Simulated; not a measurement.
Run report: WPH9, nudged elastic band (part 1 of 2)

The run: nudged elastic band of WPH9. Method and program: RHF/def2-SVP.

The run did not end well. It belongs to a series of runs on one base structure; here: band between the two ends.

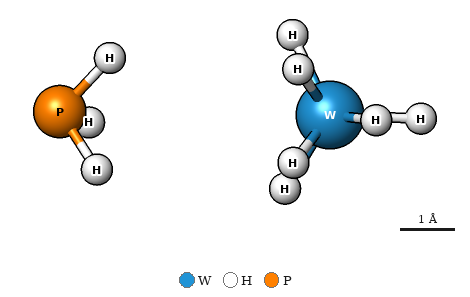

**Figure 1.** The starting structure (ball-and-stick view, seen on its broad side). Sticks mark near contacts. Bond lengths as drawn: H–P 1.41 Å and H–W 1.65 to 1.71 Å.

### Input file
```yaml
crystal:
  periodic: [false, false, false]
  atoms:
    - { symbol: W, position_ang: [0.014587, -0.803637, -0.198834] }
    - { symbol: H, position_ang: [-0.095375, -0.784789, 1.510984] }
    - { symbol: H, position_ang: [1.585106, -0.425015, -0.769727] }
    - { symbol: H, position_ang: [0.015321, 0.606514, -1.065025] }
    - { symbol: H, position_ang: [-1.012159, 0.386252, 0.320017] }
    - { symbol: H, position_ang: [-0.601488, -2.250386, -0.878111] }
    - { symbol: H, position_ang: [-1.317602, -0.50464, -1.133724] }
    - { symbol: P, position_ang: [2.465392, 2.985857, 1.984475] }
    - { symbol: H, position_ang: [3.164394, 1.757517, 2.023989] }
    - { symbol: H, position_ang: [2.288683, 2.993135, 0.583145] }
    - { symbol: H, position_ang: [1.200241, 2.428992, 2.281812] }
basis:
  gaussian: { orbitals: def2-SVP }
hamiltonian:
  xc: hf
neb:
  order_check: false
  images: 9
  f_tol: 0.05
  max_iterations: 60
  final_atoms:
    - { symbol: W, position_ang: [0.36910521, 0.11518539, -0.85378943] }
    - { symbol: H, position_ang: [-0.11802058, 0.38593786, 4.46369023] }
    - { symbol: H, position_ang: [1.59780037, -0.68330721, -0.05233873] }
    - { symbol: H, position_ang: [-0.36863816, 1.52704251, -0.35188782] }
    - { symbol: H, position_ang: [-1.20670098, -0.03522702, -0.30780525] }
    - { symbol: H, position_ang: [-0.04873117, -1.3366522, -0.13171267] }
    - { symbol: H, position_ang: [0.55007784, 0.04304205, -2.57672226] }
    - { symbol: P, position_ang: [1.79450487, 1.56030742, 0.44622081] }
    - { symbol: H, position_ang: [3.14693511, 1.27709951, 0.17761001] }
    - { symbol: H, position_ang: [1.72072117, 2.87928197, -0.03962811] }
    - { symbol: H, position_ang: [0.27004631, 0.65708972, 3.88536422] }
  initial_path:
    images:
      - { positions_ang: [[0.014587, -0.803637, -0.198834], [-0.095375, -0.784789, 1.510984], [1.585106, -0.425015, -0.769727], [0.015321, 0.606514, -1.065025], [-1.012159, 0.386252, 0.320017], [-0.601488, -2.250386, -0.878111], [-1.317602, -0.50464, -1.133724], [2.465392, 2.985857, 1.984475], [3.164394, 1.757517, 2.023989], [2.288683, 2.993135, 0.583145], [1.200241, 2.428992, 2.281812]] }
      - { positions_ang: [[0.01400298, -0.64753788, -0.15637822], [-0.05219845, -0.64749936, 1.62462984], [1.61342223, -0.32507364, -0.63045249], [-0.00430581, 0.82379855, -0.83584148], [-1.15039788, 0.28480667, 0.27606244], [-0.45996103, -2.14815272, -0.71328936], [-1.06983579, -0.39584338, -1.24758698], [2.32222253, 2.77256908, 1.7592528], [3.10108506, 1.66907596, 1.92427772], [2.2754003, 2.92500708, 0.41408576], [1.11766586, 2.07864964, 2.24424096]] }
      - { positions_ang: [[0.01341895, -0.49143877, -0.11392244], [-0.0090219, -0.51020972, 1.73827568], [1.64173846, -0.22513228, -0.49117797], [-0.02393263, 1.04108311, -0.60665797], [-1.28863675, 0.18336135, 0.23210789], [-0.31843406, -2.04591944, -0.54846772], [-0.82206957, -0.28704676, -1.36144997], [2.17905306, 2.55928116, 1.5340306], [3.03777612, 1.58063491, 1.82456644], [2.26211759, 2.85687916, 0.24502652], [1.03509072, 1.72830728, 2.20666992]] }
      - { positions_ang: [[0.01283493, -0.33533965, -0.07146666], [0.03415465, -0.37292007, 1.85192153], [1.6700547, -0.12519091, -0.35190346], [-0.04355944, 1.25836766, -0.37747445], [-1.42687563, 0.08191602, 0.18815333], [-0.17690709, -1.94368616, -0.38364607], [-0.57430336, -0.17825014, -1.47531295], [2.0358836, 2.34599323, 1.3088084], [2.97446717, 1.49219387, 1.72485517], [2.24883489, 2.78875124, 0.07596728], [0.95251559, 1.37796492, 2.16909889]] }
      - { positions_ang: [[0.01225091, -0.17924053, -0.02901088], [0.0773312, -0.23563043, 1.96556737], [1.69837093, -0.02524955, -0.21262894], [-0.06318626, 1.47565222, -0.14829093], [-1.56511451, -0.01952931, 0.14419878], [-0.03538012, -1.84145288, -0.21882443], [-0.32653715, -0.06945352, -1.58917593], [1.89271413, 2.13270531, 1.08358619], [2.91115823, 1.40375282, 1.62514389], [2.23555219, 2.72062332, -0.09309196], [0.86994045, 1.02762256, 2.13152785]] }
      - { positions_ang: [[0.01166689, -0.02314141, 0.0134449], [0.12050775, -0.09834079, 2.07921321], [1.72668716, 0.07469181, -0.07335443], [-0.08281307, 1.69293677, 0.08089258], [-1.70335339, -0.12097464, 0.10024422], [0.10614685, -1.7392196, -0.05400279], [-0.07877093, 0.03934309, -1.70303892], [1.74954466, 1.91941739, 0.85836399], [2.84784929, 1.31531178, 1.52543261], [2.22226948, 2.6524954, -0.26215119], [0.78736531, 0.67728019, 2.09395681]] }
      - { positions_ang: [[0.08315455, 0.00452395, -0.16000197], [0.07280208, -0.00148506, 2.55610861], [1.7009098, -0.07690799, -0.06915129], [-0.13997809, 1.65975792, -0.0056635], [-1.6040229, -0.10382511, 0.01863433], [0.07517125, -1.65870612, -0.06954476], [0.04699882, 0.04008289, -1.87777559], [1.7585367, 1.84759539, 0.77593536], [2.90766645, 1.30766933, 1.25586809], [2.12195982, 2.69785271, -0.21764658], [0.68390151, 0.6732421, 2.45223829]] }
      - { positions_ang: [[0.15464221, 0.03218931, -0.33344883], [0.02509642, 0.09537067, 3.03300402], [1.67513244, -0.2285078, -0.06494815], [-0.19714311, 1.62657907, -0.09221958], [-1.50469242, -0.08667559, -0.06297557], [0.04419564, -1.57819264, -0.08508674], [0.17276858, 0.04082268, -2.05251225], [1.76752875, 1.7757734, 0.69350672], [2.96748362, 1.30002687, 0.98630357], [2.02165016, 2.74321003, -0.17314196], [0.58043771, 0.66920401, 2.81051977]] }
      - { positions_ang: [[0.22612988, 0.05985467, -0.5068957], [-0.02260925, 0.1922264, 3.50989942], [1.64935508, -0.3801076, -0.06074501], [-0.25430813, 1.59340021, -0.17877566], [-1.40536194, -0.06952607, -0.14458546], [0.01322004, -1.49767916, -0.10062872], [0.29853833, 0.04156247, -2.22724892], [1.77652079, 1.7039514, 0.61107809], [3.02730078, 1.29238442, 0.71673905], [1.9213405, 2.78856734, -0.12863735], [0.47697391, 0.66516591, 3.16880125]] }
      - { positions_ang: [[0.29761754, 0.08752003, -0.68034256], [-0.07031492, 0.28908213, 3.98679483], [1.62357773, -0.5317074, -0.05654187], [-0.31147314, 1.56022136, -0.26533174], [-1.30603146, -0.05237654, -0.22619535], [-0.01775556, -1.41716568, -0.11617069], [0.42430809, 0.04230226, -2.40198559], [1.78551283, 1.63212941, 0.52864945], [3.08711795, 1.28474196, 0.44717453], [1.82103084, 2.83392466, -0.08413273], [0.37351011, 0.66112782, 3.52708274]] }
      - { positions_ang: [[0.36910521, 0.11518539, -0.85378943], [-0.11802058, 0.38593786, 4.46369023], [1.59780037, -0.68330721, -0.05233873], [-0.36863816, 1.52704251, -0.35188782], [-1.20670098, -0.03522702, -0.30780525], [-0.04873117, -1.3366522, -0.13171267], [0.55007784, 0.04304205, -2.57672226], [1.79450487, 1.56030742, 0.44622081], [3.14693511, 1.27709951, 0.17761001], [1.72072117, 2.87928197, -0.03962811], [0.27004631, 0.65708972, 3.88536422]] }
```

Run on 1 thread of Arm Neoverse N1, 24 GiB of memory available, shared host.

Launch command:
```bash
dft run input.yaml --threads 1 --pin off --max-ram 2048MiB --backend cpu --events-out ev --progress --plain --runs-dir out
```

### Log
```
Engine: dft, aarch64-unknown-linux-gnu
Functional definition: HF
  exchange = exact_x
  correlation = 0
1027 factors; integrals over basis functions are off by at most 5.5e-4 eV
mean field evaluation 1: about -11210.9036 eV, gradient 2.1e1 eV
mean field evaluation 2: about -11211.0302 eV, gradient 2.1e1 eV
mean field evaluation 4: about -11212.5433 eV, gradient 4.1e0 eV
mean field evaluation 8: about -11212.6079 eV, gradient 3.7e-1 eV
mean field -11212.60967646 eV, -412.0558054302 hartree, gradient 2.5e-5 eV, S^2 0.000000; 0 other end points of the search recorded, 0 dependent functions left out
the calculation of the forces begins
reference -11212.60967646 eV, -412.0558054302 hartree; 19, 19 occupied and 76, 76 virtual orbitals, 1027 factors
1019 factors; integrals over basis functions are off by at most 6.5e-4 eV
mean field evaluation 16: about -11211.1599 eV, gradient 1.8e1 eV
mean field -11212.48819644 eV, -412.0513411218 hartree, gradient 1.9e-5 eV, S^2 0.000000; 0 other end points of the search recorded, 0 dependent functions left out
[... from here on the field's lines of each further geometry are left out, up to the last ...]
NEB iter   1: max|band force component| = 9.454e0 eV/Å  barrier→ = 8.0781 eV  barrier← = 7.9567 eV  Δτ_max = 0.2000 Å  (1291 SCF iters)
NEB iter   2: max|band force component| = 4.774e0 eV/Å  barrier→ = 4.8844 eV  barrier← = 4.7629 eV  Δτ_max = 0.2000 Å  (432 SCF iters)
NEB iter   3: max|band force component| = 2.783e0 eV/Å  barrier→ = 3.1684 eV  barrier← = 3.0469 eV  Δτ_max = 0.2000 Å  (383 SCF iters)
NEB iter   4: max|band force component| = 1.786e0 eV/Å  barrier→ = 2.4924 eV  barrier← = 2.3709 eV  Δτ_max = 0.2000 Å  (374 SCF iters)
NEB iter   5: max|band force component| = 1.876e0 eV/Å  barrier→ = 2.3078 eV  barrier← = 2.1864 eV  Δτ_max = 0.1003 Å  (357 SCF iters)
NEB iter   6: max|band force component| = 1.171e0 eV/Å  barrier→ = 2.2613 eV  barrier← = 2.1398 eV  Δτ_max = 0.2000 Å  (357 SCF iters)
NEB iter   7: max|band force component| = 1.325e0 eV/Å  barrier→ = 2.6973 eV  barrier← = 2.5758 eV  Δτ_max = 0.2000 Å  (363 SCF iters)
NEB iter   8: max|band force component| = 1.813e0 eV/Å  barrier→ = 2.3505 eV  barrier← = 2.2290 eV  Δτ_max = 0.1001 Å  (354 SCF iters)
NEB iter   9: max|band force component| = 1.362e0 eV/Å  barrier→ = 1.9848 eV  barrier← = 1.8633 eV  Δτ_max = 0.1018 Å  (346 SCF iters)
NEB iter  10: max|band force component| = 1.089e0 eV/Å  barrier→ = 1.6769 eV  barrier← = 1.5554 eV  Δτ_max = 0.1001 Å  (337 SCF iters)
NEB iter  11: max|band force component| = 1.253e0 eV/Å  barrier→ = 1.4738 eV  barrier← = 1.3523 eV  Δτ_max = 0.2000 Å  (348 SCF iters)
NEB iter  12: max|band force component| = 1.476e0 eV/Å  barrier→ = 1.3644 eV  barrier← = 1.2429 eV  Δτ_max = 0.1046 Å  (356 SCF iters)
NEB iter  13: max|band force component| = 9.262e-1 eV/Å  barrier→ = 1.4154 eV  barrier← = 1.2940 eV  Δτ_max = 0.1053 Å  (342 SCF iters)
NEB iter  14: max|band force component| = 9.166e-1 eV/Å  barrier→ = 1.5070 eV  barrier← = 1.3855 eV  Δτ_max = 0.1022 Å  (349 SCF iters)
NEB iter  15: max|band force component| = 7.020e-1 eV/Å  barrier→ = 1.5931 eV  barrier← = 1.4716 eV  Δτ_max = 0.2000 Å  (342 SCF iters)
NEB iter  16: max|band force component| = 8.450e-1 eV/Å  barrier→ = 2.0070 eV  barrier← = 1.8855 eV  Δτ_max = 0.1033 Å  (370 SCF iters)
NEB iter  17: max|band force component| = 1.110e0 eV/Å  barrier→ = 2.2658 eV  barrier← = 2.1443 eV  Δτ_max = 0.0505 Å  (352 SCF iters)
NEB iter  18: max|band force component| = 7.978e-1 eV/Å  barrier→ = 2.2772 eV  barrier← = 2.1557 eV  Δτ_max = 0.0502 Å  (359 SCF iters)
NEB iter  19: max|band force component| = 6.659e-1 eV/Å  barrier→ = 2.2174 eV  barrier← = 2.0959 eV  Δτ_max = 0.1024 Å  (359 SCF iters)
NEB iter  20: max|band force component| = 6.555e-1 eV/Å  barrier→ = 2.1014 eV  barrier← = 1.9799 eV  Δτ_max = 0.2000 Å  (358 SCF iters)
NEB iter  21: max|band force component| = 7.988e-1 eV/Å  barrier→ = 1.8699 eV  barrier← = 1.7485 eV  Δτ_max = 0.1008 Å  (360 SCF iters)
NEB iter  22: max|band force component| = 6.818e-1 eV/Å  barrier→ = 1.7226 eV  barrier← = 1.6012 eV  Δτ_max = 0.1011 Å  (362 SCF iters)
NEB iter  23: max|band force component| = 5.599e-1 eV/Å  barrier→ = 1.5406 eV  barrier← = 1.4191 eV  Δτ_max = 0.1011 Å  (363 SCF iters)
NEB iter  24: max|band force component| = 1.341e0 eV/Å  barrier→ = 1.4293 eV  barrier← = 1.3079 eV  Δτ_max = 0.0501 Å  (361 SCF iters)
NEB iter  25: max|band force component| = 6.216e-1 eV/Å  barrier→ = 1.3498 eV  barrier← = 1.2283 eV  CI = image 3  Δτ_max = 0.1002 Å  (365 SCF iters)
NEB iter  26: max|band force component| = 6.545e-1 eV/Å  barrier→ = 1.4216 eV  barrier← = 1.3001 eV  CI = image 3  Δτ_max = 0.1013 Å  (359 SCF iters)
NEB iter  27: max|band force component| = 5.720e-1 eV/Å  barrier→ = 1.4218 eV  barrier← = 1.3004 eV  CI = image 3  Δτ_max = 0.1016 Å  (349 SCF iters)
NEB iter  28: max|band force component| = 5.222e-1 eV/Å  barrier→ = 1.3244 eV  barrier← = 1.2030 eV  CI = image 3  Δτ_max = 0.1008 Å  (350 SCF iters)
NEB iter  29: max|band force component| = 5.969e-1 eV/Å  barrier→ = 1.2004 eV  barrier← = 1.0789 eV  CI = image 3  Δτ_max = 0.0503 Å  (357 SCF iters)
NEB iter  30: max|band force component| = 5.458e-1 eV/Å  barrier→ = 1.1685 eV  barrier← = 1.0470 eV  CI = image 3  Δτ_max = 0.0502 Å  (346 SCF iters)
NEB iter  31: max|band force component| = 5.115e-1 eV/Å  barrier→ = 1.1277 eV  barrier← = 1.0062 eV  CI = image 3  Δτ_max = 0.1021 Å  (353 SCF iters)
NEB iter  32: max|band force component| = 4.362e-1 eV/Å  barrier→ = 1.0494 eV  barrier← = 0.9279 eV  CI = image 3  Δτ_max = 0.2000 Å  (353 SCF iters)
NEB iter  33: max|band force component| = 8.469e-1 eV/Å  barrier→ = 0.9169 eV  barrier← = 0.7954 eV  CI = image 3  Δτ_max = 0.1011 Å  (344 SCF iters)
NEB iter  34: max|band force component| = 5.421e-1 eV/Å  barrier→ = 0.8594 eV  barrier← = 0.7379 eV  CI = image 3  Δτ_max = 0.1023 Å  (353 SCF iters)
NEB iter  35: max|band force component| = 3.098e-1 eV/Å  barrier→ = 0.8082 eV  barrier← = 0.6867 eV  CI = image 3  Δτ_max = 0.1001 Å  (349 SCF iters)
NEB iter  36: max|band force component| = 2.678e-1 eV/Å  barrier→ = 0.7634 eV  barrier← = 0.6419 eV  CI = image 3  Δτ_max = 0.1002 Å  (344 SCF iters)
NEB iter  37: max|band force component| = 3.646e-1 eV/Å  barrier→ = 0.7505 eV  barrier← = 0.6290 eV  CI = image 8  Δτ_max = 0.0501 Å  (342 SCF iters)
NEB iter  38: max|band force component| = 2.563e-1 eV/Å  barrier→ = 0.7517 eV  barrier← = 0.6303 eV  CI = image 8  Δτ_max = 0.1012 Å  (343 SCF iters)
NEB iter  39: max|band force component| = 3.951e-1 eV/Å  barrier→ = 0.7541 eV  barrier← = 0.6326 eV  CI = image 8  Δτ_max = 0.1018 Å  (344 SCF iters)
NEB iter  40: max|band force component| = 6.014e-1 eV/Å  barrier→ = 0.7595 eV  barrier← = 0.6381 eV  CI = image 8  Δτ_max = 0.0501 Å  (352 SCF iters)
NEB iter  41: max|band force component| = 9.762e-1 eV/Å  barrier→ = 0.8078 eV  barrier← = 0.6864 eV  CI = image 6  Δτ_max = 0.0251 Å  (348 SCF iters)
NEB iter  42: max|band force component| = 6.652e-1 eV/Å  barrier→ = 0.7653 eV  barrier← = 0.6438 eV  CI = image 8  Δτ_max = 0.0507 Å  (350 SCF iters)
NEB iter  43: max|band force component| = 7.357e-1 eV/Å  barrier→ = 0.7706 eV  barrier← = 0.6492 eV  CI = image 6  Δτ_max = 0.1006 Å  (353 SCF iters)
NEB iter  44: max|band force component| = 7.275e-1 eV/Å  barrier→ = 0.7722 eV  barrier← = 0.6507 eV  CI = image 8  Δτ_max = 0.0503 Å  (346 SCF iters)
NEB iter  45: max|band force component| = 5.134e-1 eV/Å  barrier→ = 0.7734 eV  barrier← = 0.6519 eV  CI = image 8  Δτ_max = 0.1004 Å  (350 SCF iters)
NEB iter  46: max|band force component| = 1.009e0 eV/Å  barrier→ = 0.8301 eV  barrier← = 0.7087 eV  CI = image 6  Δτ_max = 0.2000 Å  (351 SCF iters)
NEB iter  47: max|band force component| = 7.553e-1 eV/Å  barrier→ = 0.7715 eV  barrier← = 0.6500 eV  CI = image 8  Δτ_max = 0.1980 Å  (357 SCF iters)
NEB iter  48: max|band force component| = 1.324e0 eV/Å  barrier→ = 0.9186 eV  barrier← = 0.7972 eV  CI = image 6  Δτ_max = 0.1967 Å  (359 SCF iters)
NEB iter  49: max|band force component| = 4.992e-1 eV/Å  barrier→ = 0.7656 eV  barrier← = 0.6441 eV  CI = image 8  Δτ_max = 0.1881 Å  (357 SCF iters)
NEB iter  50: max|band force component| = 4.737e-1 eV/Å  barrier→ = 0.7638 eV  barrier← = 0.6424 eV  CI = image 8  Δτ_max = 0.1994 Å  (358 SCF iters)
NEB iter  51: max|band force component| = 1.019e0 eV/Å  barrier→ = 0.8281 eV  barrier← = 0.7066 eV  CI = image 6  Δτ_max = 0.1007 Å  (351 SCF iters)
NEB iter  52: max|band force component| = 3.692e-1 eV/Å  barrier→ = 0.7331 eV  barrier← = 0.6116 eV  CI = image 8  Δτ_max = 0.1997 Å  (350 SCF iters)
NEB iter  53: max|band force component| = 3.463e-1 eV/Å  barrier→ = 0.7293 eV  barrier← = 0.6078 eV  CI = image 8  Δτ_max = 0.1999 Å  (359 SCF iters)
NEB iter  54: max|band force component| = 6.739e-1 eV/Å  barrier→ = 0.7368 eV  barrier← = 0.6153 eV  CI = image 8  Δτ_max = 0.1034 Å  (354 SCF iters)
NEB iter  55: max|band force component| = 7.916e-1 eV/Å  barrier→ = 0.7554 eV  barrier← = 0.6339 eV  CI = image 8  Δτ_max = 0.0506 Å  (360 SCF iters)
NEB iter  56: max|band force component| = 6.610e-1 eV/Å  barrier→ = 0.7653 eV  barrier← = 0.6439 eV  CI = image 8  Δτ_max = 0.0502 Å  (348 SCF iters)
NEB iter  57: max|band force component| = 4.137e-1 eV/Å  barrier→ = 0.7794 eV  barrier← = 0.6580 eV  CI = image 8  Δτ_max = 0.1020 Å  (352 SCF iters)
NEB iter  58: max|band force component| = 4.325e-1 eV/Å  barrier→ = 0.8081 eV  barrier← = 0.6866 eV  CI = image 8  Δτ_max = 0.1044 Å  (353 SCF iters)
NEB iter  59: max|band force component| = 5.920e-1 eV/Å  barrier→ = 0.8360 eV  barrier← = 0.7145 eV  CI = image 8  Δτ_max = 0.1040 Å  (358 SCF iters)
the calculation of the forces begins
reference -11211.75717606 eV, -412.0244766183 hartree; 19, 19 occupied and 76, 76 virtual orbitals, 1027 factors
these checks for a lower state are left out or cut short: starts, cluster_reference, orbital_swaps, neighbouring_geometries, increment
1029 factors; integrals over basis functions are off by at most 5.5e-4 eV
mean field -11212.43536434 eV, -412.0493995777 hartree, gradient 3.1e-5 eV, S^2 0.000000; 0 other end points of the search recorded, 0 dependent functions left out
the calculation of the forces begins
reference -11212.43536434 eV, -412.0493995777 hartree; 19, 19 occupied and 76, 76 virtual orbitals, 1029 factors
NEB iter  60: max|band force component| = 7.455e-1 eV/Å  barrier→ = 0.8525 eV  barrier← = 0.7310 eV  CI = image 8  Δτ_max = 0.1041 Å  (357 SCF iters)
```

Cost: the run behind this (11 atoms in its input) lasted 28 min of wall time on one thread of Arm Neoverse N1. The machine was shared, so the time is rough. The program was a development build.
